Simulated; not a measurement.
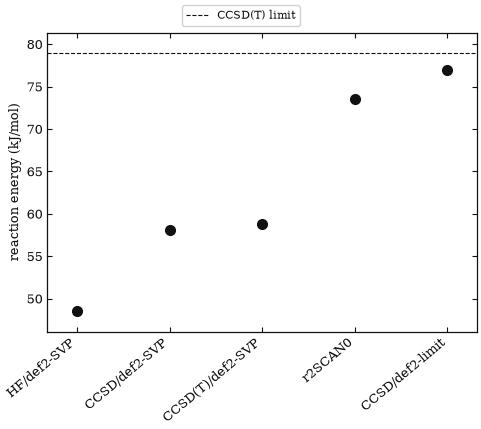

Electronic reaction energy of CH₄FGaS ([F][GaH][CH2]S) + CH₃FO (OCF) → C₂H₅FOS (FCOCS) + GaH₂F ([F][GaH2]) (SMILES in brackets) at several levels (functionals in def2-TZVPP unless a basis is named), isolated molecules at PBE0-D4 triple-zeta geometries, minima by their frequencies, no zero-point or thermal terms. The line is frozen-core CCSD(T) at the basis limit (MP2 extrapolated from triple and quadruple zeta, plus CCSD(T) less MP2 in a smaller set). The distance of HF/def2-SVP, CCSD/def2-SVP and CCSD(T)/def2-SVP to the limit includes basis error. The limit lies 5.4 kJ/mol from CCSD(T)/def2-TZVPP, so the line itself is uncertain by a part of that.

> Which level comes closest to the line (CCSD(T) limit), and which misses most?

Closest CCSD/def2-limit (77.0 kJ/mol), against 78.9 kJ/mol; farthest HF/def2-SVP (48.6 kJ/mol).

> Give the values.

```tsv
level	kJ/mol	less CCSD(T) limit
HF/def2-SVP	48.6	−30.4
CCSD/def2-SVP	58.1	−20.8
CCSD(T)/def2-SVP	58.8	−20.1
r2SCAN0	73.6	−5.4
CCSD/def2-limit	77.0	−1.9
CCSD(T) limit	78.9	0.0
```

Known limits of this run: no scalar relativity up to krypton; outer-core shells are correlated without core-valence functions, which makes the correlated values less sure; one conformer of each flexible molecule.
